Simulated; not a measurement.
# SrBe (built on the sites of a database entry of SrMg): cost and accuracy of phonon frequencies

Aim: how much do the phonons of SrBe (built on the sites of a database entry of SrMg) hang on the functional and the potentials, and what does each cost?

Calculated with an electronic-structure code; DFT PBEsol, scalar-relativistic, plane waves, PAW, in the first sound run; inputs show where later runs differ.

The structure was built from a prototype and need not be the compound's stable phase.

### 1. The structure

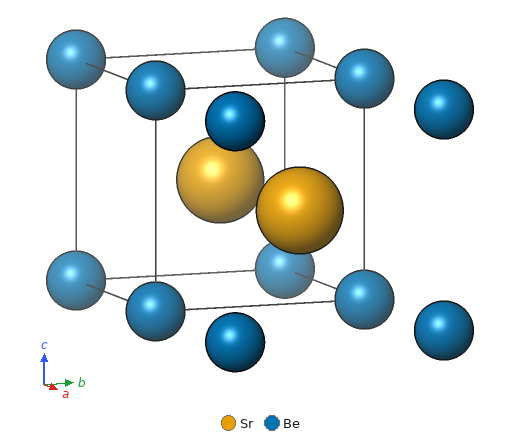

Start, viewed slightly off an axis; strontium orange, beryllium blue. 2×1×1 cells are drawn. Some periodic images of atoms are drawn too.

### 2. Relaxation

The cell and atoms are relaxed, since residual forces and stress would shift the frequencies.

Contents of input.yaml:

```yaml
crystal:
  lattice:
    - [3.68962, 0.0, 0.0]
    - [0.0, 3.68962, 0.0]
    - [0.0, 0.0, 3.68962]
  atoms:
    - { symbol: Sr, position: [0.5, 0.5, 0.5] }
    - { symbol: Be, position: [0.0, 0.0, 0.0] }
kpoints:
  mp_grid: { grid: [12, 12, 12] }
hamiltonian:
  xc: pbesol
scf:
  occupations: { method: gaussian, width: 0.1 }
output:
  forces: true
  stress: true
  eigenvalues: true
  write_density: true
  write_potential: true
  elf: true
  volumetric_format: npy
relax:
  adjacent_minimum: "off"
  f_tol: 0.005
  max_steps: 80
  cell: { stress_tol: 0.05 }
```

Launch:

```bash
> dft run input.yaml --threads 8 --pin off --max-ram 14336MiB --backend cpu --events-out ev --progress --plain --runs-dir out
```

Numbers of over 12 decimals in the logs are rounded to 6 here.

Log:

```text
Engine: dft, aarch64-unknown-linux-gnu
Pseudopotentials: kind: paw
Pseudopotential: Sr, paw, valence charge 10, recommended cutoff 420 eV (normal), Sr.paw
Pseudopotential: Be, paw, valence charge 2, recommended cutoff 420 eV (normal), Be.paw
Functional definition: PBEsol
  exchange = pbesol_x
  correlation = pbesol_c
Crystal: 2 atoms, lattice volume = 50.228 Å³
Basis set: ecut = 420 eV, 1021 PW (Γ), exchange–correlation on 50×50×50 points (8 copies of the dense FFT grid, shifted against one another)
Bands: 10, of which v1, the nominal top of the filled ones, is band 6 counted from 1 (5 counted from 0)
Symmetry: 48 space group operations
Space group: Pm-3m (ITA 221), of the structure as read, at distance tolerance 3.7e-5 Å
k-points: 84 of 1728
Non-local potential: Sr, projectors of the file, l = 0: 3, l = 1: 2, l = 2: 2
Non-local potential: Be, projectors of the file, l = 0: 2, l = 1: 2, l = 2: 1
PAW form: soft (Blöchl's): semilocal exchange-correlation on the pseudo side does not see the compensation charge
PAW frozen core: Sr, regenerated for the run's functional, and the local potential with it (the file was generated under x = pbe(κ = 0.804, μ = 0.219515), c = pbe(β = 0.066725))
PAW frozen core: Be, regenerated for the run's functional, and the local potential with it (the file was generated under x = pbe(κ = 0.804, μ = 0.219515), c = pbe(β = 0.066725))
PAW one-centre angular grid: Sr, 110 points (default); XC on 64 Gauss nodes
PAW one-centre angular grid: Be, 110 points (default); XC on 64 Gauss nodes
Initial density: superposition of atomic densities (neutral atoms: chi_scale 0, normalization atom), corrected by the library's trained network
Initial wavefunctions: pseudopotential atomic-orbital guess
Functional: x = pbesol(κ = 0.804, μ = 0.123457), c = pbesol(β = 0.046)
SCF iter   1: F=—  HF=-3581.488223 eV  |F-HF|=—  |Δ(HF+E_count)|=         —  Δρ=1.79e-3  dr2=1.60e-3  ethr=1.77e-3  ⟨swp⟩=6.4  Hψ=6758  notcnv=0
preconditioner: auto → none  [metal: Δε(μ)=0.125 eV  Ē_g=4.630 eV  σ=0.100 eV  W_gap=0.49  n_scr=6 (ndim 8)  ℏωp=10.5 eV  f_vac=0.000  D(μ)=0.84/eV (n_scr^D=6)  sad-step TF]
SCF iter   2: F=—  HF=-3581.488438 eV  |F-HF|=—  |Δ(HF+E_count)|=   2.14e-4  Δρ=1.09e-3  dr2=7.68e-4  ethr=1.34e-5  ⟨swp⟩=2.2  Hψ=1858  notcnv=0
SCF iter   3: F=—  HF=-3581.488318 eV  |F-HF|=—  |Δ(HF+E_count)|=   1.20e-4  Δρ=3.61e-4  dr2=4.26e-5  ethr=6.40e-6  ⟨swp⟩=3.0  Hψ=1342  notcnv=0
SCF iter   4: F=—  HF=-3581.488350 eV  |F-HF|=—  |Δ(HF+E_count)|=   3.20e-5  Δρ=1.29e-4  dr2=4.79e-6  ethr=3.55e-7  ⟨swp⟩=2.2  Hψ=1353  notcnv=0
SCF iter   5: F=—  HF=-3581.488349 eV  |F-HF|=—  |Δ(HF+E_count)|=   1.09e-6  Δρ=1.61e-5  dr2=1.11e-7  ethr=3.99e-8  ⟨swp⟩=2.7  Hψ=1315  notcnv=0
SCF iter   6: F=-3581.488349 eV  HF=-3581.488349 eV  |F-HF|=6.73e-9  |Δ(HF+E_count)|=   9.45e-9  Δρ=6.46e-6  dr2=1.12e-8  ethr=8.33e-10  ⟨swp⟩=11.2  Hψ=6383  notcnv=0
SCF 1 converged in 6 iterations: F = -3581.488349 eV  dr2 = 1.12e-8
  greatest PAW one-centre occupation: 0.987 electrons in one spin orbital (limit 2), on the Sr atom at site 0 (counted from 0), in its partial waves of l = 0
relax step   1: F+E_penalty+E_count = -3581.48834862 eV  Δ(F+E_penalty+E_count) = +0.000e0 eV  max|allowed force component| = 1.902e-30 eV/Å  Δτ_max = 0.0000 Å  P = +0.237 GPa  Ω = 50.228 Å³  (6 SCF iters, dr2 threshold 1.00e-7 eV, accepted)
Crystal: 2 atoms, lattice volume = 50.668 Å³
Initial density: handed on by an earlier stage of this run
Initial wavefunctions: those handed on with the density
iter 1 solved again at ethr=1.59e-7 eV; its pass at ethr=3.10e-3 eV (dr2=1.90e-5 eV) is discarded
SCF iter   1: F=—  HF=-3581.488548 eV  |F-HF|=—  |Δ(HF+E_count)|=         —  Δρ=1.74e-4  dr2=2.16e-5  ethr=1.59e-7  ⟨swp⟩=3.6  Hψ=7476  notcnv=0
preconditioner: auto → none  [metal: Δε(μ)=0.120 eV  Ē_g=4.617 eV  σ=0.100 eV  W_gap=0.47  n_scr=6 (ndim 8)  ℏωp=10.4 eV  f_vac=0.000  D(μ)=0.84/eV (n_scr^D=6)]
SCF iter   2: F=—  HF=-3581.488597 eV  |F-HF|=—  |Δ(HF+E_count)|=   4.84e-5  Δρ=4.74e-5  dr2=7.68e-7  ethr=1.59e-7  ⟨swp⟩=3.0  Hψ=1364  notcnv=0
SCF iter   3: F=-3581.488597 eV  HF=-3581.488597 eV  |F-HF|=8.44e-8  |Δ(HF+E_count)|=   3.39e-7  Δρ=1.92e-5  dr2=1.15e-7  ethr=1.17e-9  ⟨swp⟩=11.4  Hψ=6525  notcnv=0
SCF 2 converged in 3 iterations: F = -3581.488597 eV  dr2 = 1.15e-7
relax step   2: F+E_penalty+E_count = -3581.48859720 eV  Δ(F+E_penalty+E_count) = -2.486e-4 eV  max|allowed force component| = 7.930e-31 eV/Å  Δτ_max = 0.0000 Å  P = -0.041 GPa  Ω = 50.668 Å³  energy of the carried Pulay correction = -1.903e-5 eV  (3 SCF iters, dr2 threshold 1.40e-7 eV, accepted)
Initial wavefunctions: pseudopotential atomic-orbital guess (no wavefunctions were taken with the density)
iter 1 solved again at ethr=8.13e-8 eV; its pass at ethr=3.10e-3 eV (dr2=9.76e-6 eV) is discarded
SCF iter   1: F=—  HF=-3581.488562 eV  |F-HF|=—  |Δ(HF+E_count)|=         —  Δρ=1.98e-5  dr2=1.18e-7  ethr=8.13e-8  ⟨swp⟩=4.5  Hψ=9862  notcnv=0
preconditioner: auto → none  [metal: Δε(μ)=0.120 eV  Ē_g=4.618 eV  σ=0.100 eV  W_gap=0.47  n_scr=6 (ndim 8)  ℏωp=10.4 eV  f_vac=0.000  D(μ)=0.84/eV (n_scr^D=6)]
SCF iter   2: F=—  HF=-3581.488617 eV  |F-HF|=—  |Δ(HF+E_count)|=   5.55e-5  Δρ=1.03e-5  dr2=3.09e-8  ethr=9.85e-10  ⟨swp⟩=2.1  Hψ=1083  notcnv=0
SCF iter   3: F=—  HF=-3581.488617 eV  |F-HF|=—  |Δ(HF+E_count)|=   2.64e-8  Δρ=5.75e-7  dr2=3.29e-10  ethr=2.57e-10  ⟨swp⟩=2.5  Hψ=1199  notcnv=0
SCF iter   4: F=-3581.488617 eV  HF=-3581.488617 eV  |F-HF|=2.27e-12  |Δ(HF+E_count)|=  7.32e-11  Δρ=1.90e-7  dr2=7.99e-12  ethr=1.00e-12  ⟨swp⟩=9.2  Hψ=5285  notcnv=0
SCF 3 converged in 4 iterations: F = -3581.488617 eV  dr2 = 7.99e-12
relax step   3: F+E_penalty+E_count = -3581.48861707 eV  Δ(F+E_penalty+E_count) = -1.987e-5 eV  max|allowed force component| = 2.358e-30 eV/Å  Δτ_max = 0.0000 Å  P = -0.040 GPa  Ω = 50.668 Å³  stress off target by 4.01e-2 GPa  SCF on the basis re-selected at this cell (its energy is not comparable with the rows above)  (4 SCF iters)
basis re-selected at this cell: Δ(F+E_penalty+E_count) = -1.987e-5 eV, ΔP = +0.001 GPa vs the last step (what re-selecting the basis moved, of the pressure what is left beyond the Pulay correction that the steps carried, after the strain that the cell walked since its last selection, with what the two solves' SCF thresholds leave and, on support functions, any second-order correction that the steps lacked; it is no m [...]
SCF converged after 4 iterations
Free energy (F): -3581.488617 eV
Harris-Foulkes:  -3581.488617 eV  (|F-HF|=2.27e-12)
Internal energy: -3581.484413 eV  (E = F + TS)
E sigma→0 (E₀):  -3581.486515 eV
Entropy (-TS):   -0.004204 eV (-2.102 meV/atom)
Fermi energy:    6.410224 eV
--- Per-component energies (eV) ---
  E_band       = -103.228394
  E_kinetic    = 260.467230
  E_local      = -697.532339  (includes V_loc(G=0)·N_el)
  E_nonlocal   = 208.896975
  E_hartree    = 173.364849
  E_xc         = -188.587281
  E_vxc        = -178.883072  (∫ρ·V_xc dr)
  E_paw        = -2701.688426  (= ΣΔE_a)
  E_vpaw       = -42.906901  (= ΣTr[D̂ρ^β])
  E_aug_tail   = -0.000002  (compensation charges beyond the density's cutoff)
  E_ewald      = -636.549297
  E_core_change = 0.143879  (= ΣΔE_core)
  E_smearing   = -0.004204  (= −TS)
  E_closure    = -0.000000  (closes the sum)
  Σ components = -3581.488617   (vs F -3581.488617, Δ=0.00e0)
--- Forces (eV/Å), atoms counted from 1 ---
  atom   1  Sr    -0.00000000    -0.00000000     0.00000000
  atom   2  Be    -0.00000000     0.00000000    -0.00000000
  max |Σ_I F_I| component: 4.75e-30 eV/Å
--- Stress (GPa, compression-positive) ---
       -0.040059       0.000000      -0.000000
        0.000000      -0.040059       0.000000
       -0.000000       0.000000      -0.040059
  P = ⅓ Tr σ = -0.0401 GPa (-0.401 kbar)
--- Band table (eV; the first three rows and the last of 84) ---
  k-point 0: bands = ["-28.6341", "-10.5195", "-10.5195", "-10.5195", "1.1729", "7.7002", "7.7002", "9.9282", "9.9282", "9.9282"]
  k-point 1: bands = ["-28.6319", "-10.5530", "-10.5164", "-10.5164", "1.2667", "7.5652", "7.7494", "9.8049", "9.8049", "9.9800"]
  k-point 2: bands = ["-28.6260", "-10.6430", "-10.5079", "-10.5079", "1.5388", "7.1201", "7.8912", "9.5063", "9.5063", "10.2780"]
  k-point 83: bands = ["-28.5392", "-10.8407", "-10.8407", "-10.8407", "5.3221", "5.3221", "5.3221", "6.7227", "12.2316", "12.2316"]
--- Relaxed structure (2 steps of the walk, 2 accepted, 1 SCFs on fresh bases) ---
  F+E_penalty+E_count = -3581.48861707 eV   max|allowed force component| = 2.358e-30 eV/Å   (the final SCF, on the basis selected at the relaxed cell)
  cell:  # Å, volume = 50.6682 Å³
    - [3.700370, 0, 0]
    - [0, 3.700370, 0]
    - [0, 0, 3.700370]
  atoms:
    - { symbol: Sr, position: [0.5, 0.5, 0.5] }
    - { symbol: Be, position: [0, 0, 0] }
```

Wall time 1.4 s (8 threads of Arm Neoverse V2, shared host); peak memory 0.38 GiB; 8.4 s of CPU time.

Step by step:

```tsv
step	energy less that of the first step (eV)	largest force component (eV/Å)	pressure (GPa)	volume (Å³)
1	0.0000	0.0000	0.24	50.23
2	-0.0002	0.0000	-0.04	50.67
3*	-0.0003	0.0000	-0.04	50.67
```

Relaxation steps marked * repeat the geometry before them on a plane-wave basis chosen anew for their cell, so energy and pressure can jump there.

The run keeps the 48 symmetry operations that it works with, so distortions that break them were not tested.

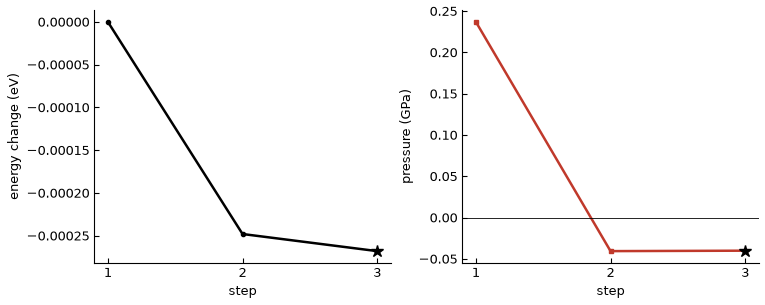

Energy and pressure along the relaxation. Stars mark steps on a basis chosen anew.

```tsv
conventional cell, symmetrised	before	after	change
a (Å)	3.690	3.700	+0.3 %
b (Å)	3.690	3.700	+0.3 %
c (Å)	3.690	3.700	+0.3 %
volume (Å³/atom)	25.11	25.33	+0.9 %
```

Final coordinates:

```xyz
2
Lattice="3.7004 0.0000 0.0000 0.0000 3.7004 0.0000 0.0000 0.0000 3.7004" Properties=species:S:1:pos:R:3 pbc="T T T"
Sr    1.8502    1.8502    1.8502
Be    0.0000    0.0000    0.0000
```

This step gave:

```
pressure          : -0.04006 GPa
volume per atom   : 25.33 Å³
gap on the k-mesh : 0 eV
```

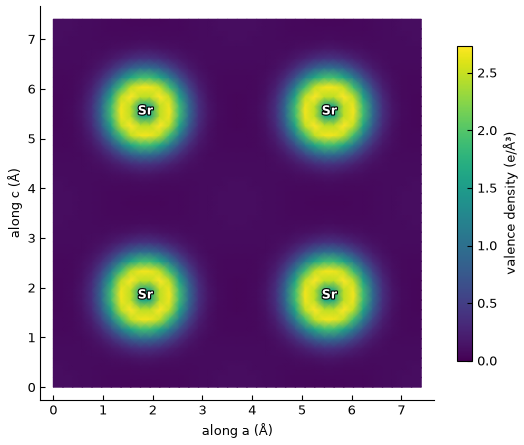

Valence density in the ac plane at fractional y = 0.500, with atoms of Sr within 0.2 Å of it. It is the smooth field of the valence electrons, not physical close to the nuclei.

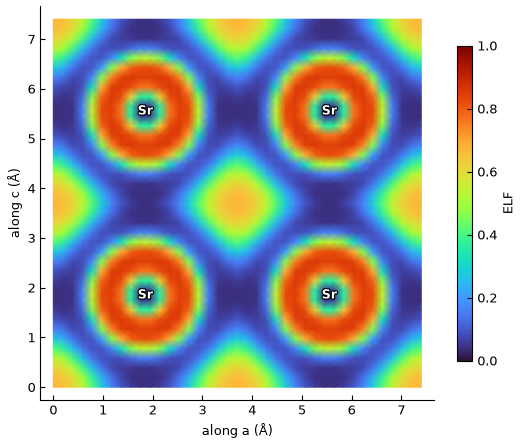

ELF in the ac plane at fractional y = 0.500, with atoms of Sr within 0.2 Å of it. It is the smooth field of the valence electrons, not physical close to the nuclei.

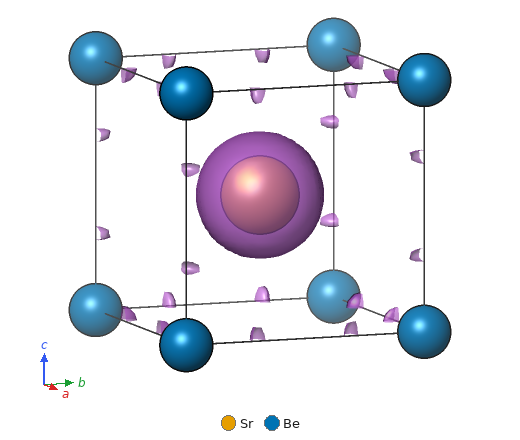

Surface of ELF = 0.78.

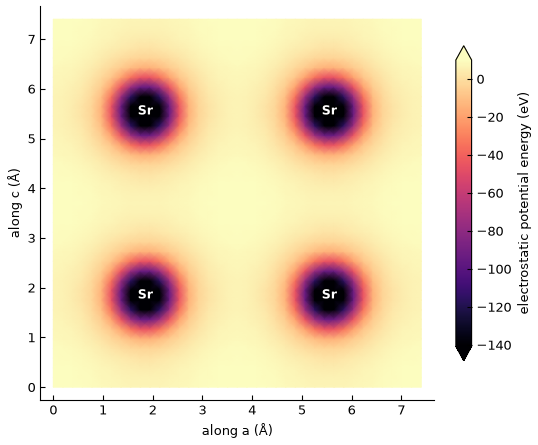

Electrostatic potential energy in the ac plane at fractional y = 0.500, with atoms of Sr within 0.2 Å of it. With pseudopotentials it is smooth inside the atoms' cores, unlike the true potential.

In this step the volume went from 25.11 to 25.33 Å³/atom.

### 3. Relaxing to small forces for the phonons

Phonons need a cell at rest on their own settings, so the relaxation is repeated with tight tolerances on forces and stress, using the mesh and the filling of the phonon run that follows.

Contents of input.yaml:

```yaml
crystal:
  lattice:
    - [3.7003699945, 0.0, 0.0]
    - [0.0, 3.7003699945, 0.0]
    - [0.0, 0.0, 3.7003699945]
  atoms:
    - { symbol: Sr, position: [0.5, 0.5, 0.5] }
    - { symbol: Be, position: [0.0, 0.0, 0.0] }
kpoints:
  mp_grid: { grid: [12, 12, 12] }
hamiltonian:
  xc: pbesol
scf:
  occupations: { method: methfessel_paxton, width: 0.2 }
output:
  forces: true
  stress: true
  eigenvalues: true
relax:
  adjacent_minimum: "off"
  f_tol: 0.001
  max_steps: 60
  cell: { stress_tol: 0.01 }
```

Log:

```text
[...]
Crystal: 2 atoms, lattice volume = 50.668 Å³
Basis set: ecut = 420 eV, 1021 PW (Γ), exchange–correlation on 50×50×50 points (8 copies of the dense FFT grid, shifted against one another)
Bands: 10, of which v1, the nominal top of the filled ones, is band 6 counted from 1 (5 counted from 0)
Symmetry: 48 space group operations
[...]
k-points: 84 of 1728
[...]
-0.000000       0.000000       0.008846
  P = ⅓ Tr σ = 0.0088 GPa (0.088 kbar)
--- Band table (eV; the first three rows and the last of 84) ---
[...]
--- Relaxed structure (2 steps of the walk, 2 accepted, 1 SCFs on fresh bases) ---
[...]
cell:  # Å, volume = 50.5591 Å³
    - [3.697713, 0, 0]
    - [0, 3.697713, 0.0]
    - [0, 0.0, 3.697713]
  atoms:
    - { symbol: Sr, position: [0.5, 0.5, 0.5] }
    - { symbol: Be, position: [0, 0, 0] }
[key lines of the parts left out:]
SCF converged after 6 iterations
Free energy (F): -3581.484311 eV
Fermi energy:    6.416175 eV
```

The job ended after 1.3 s (8 threads; peak memory 0.37 GiB; 8.1 s of CPU time).

Little changed from the start: no atom moved by 0.005 Å and no cell edge by 0.1 %.

This step gave:

```yaml
pressure: 0.008846 GPa
volume_per_atom: 25.28 Å³
```

The forces vanish by symmetry and the pressure is 0.009 GPa, within the tolerances set. The cell now holds 25.28 Å³/atom.

(Continued in part 2 of 3.)

[Logs are printed without paths, hosts, clocks, repeated set-up lines and the standing remarks that a program may print on its own settings, such as how far it seeks lower states.]

[Hosts, paths, dates, database ids (printed as entryN), source tags and the programs' standing remarks are cut or masked in the printed files.]
